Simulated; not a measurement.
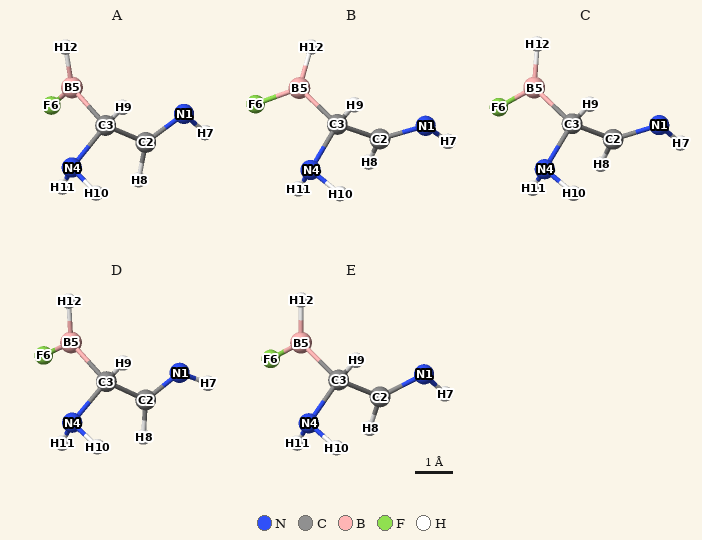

5 geometries from one relaxation of C2H6BFN2, in shuffled order. The picture is a ball-and-stick view, seen from a free direction.

The run was meant to prepare an end point of a later path (torsion) calculation, from a guessed geometry; whether the relaxed structure still is that end point isn't judged here.

The calculation used RKS r2SCAN-D4/STO-3G. (no spin polarisation; force threshold 0.015 eV/Å; at most 40 steps)

Order the frames from highest to lowest energy.

Answer. D, A, E, C, B. They are steps 0, 3, 8, 12, 28, at +33.4 kcal/mol, +4.84 kcal/mol, +1.63 kcal/mol, +0.51 kcal/mol relative to the last. The atom that moves furthest after the best rigid fit is F6 (0.99 Å). Largest moves by element: F 0.99 Å, H 0.82 Å, N 0.68 Å, C 0.18 Å, B 0.17 Å. Among the contacts that change: B5–F6 1.451 → 1.311 Å, N1–C2 1.228 → 1.317 Å, N1–H7 1.022 → 1.079 Å, C3–H9 1.056 → 1.107 Å. Among the angles between lasting bonds that change: C2–N1–H7 124.8° → 105.5°, N4–C3–B5 104.7° → 111.0°, C3–N4–H11 109.3° → 103.5°. Among other motions, groups turn about C3–B5 by about 45°, C2–C3 by about 45°. The energy falls by 33.4 kcal/mol in 26 accepted moves (28 points after the start). The largest force component goes from 6.3 to 0.014 eV/Å. The line search rejected the trial steps at points 19, 23 of the run, counted from 0.

Limits of the set-up: STO-3G is a minimal basis, so the numbers are rough.

The r2SCAN-D4/STO-3G relaxation behind this (12 atoms in its input) took 2.3 min of wall time on one thread of Arm Neoverse V1, with a peak memory of 0.17 GiB. Launch command: `dft run input.yaml --threads 1 --pin off --max-ram 2048MiB --backend cpu --events-out ev --progress --plain --runs-dir out`. The host was shared with other jobs. The program was a development build.
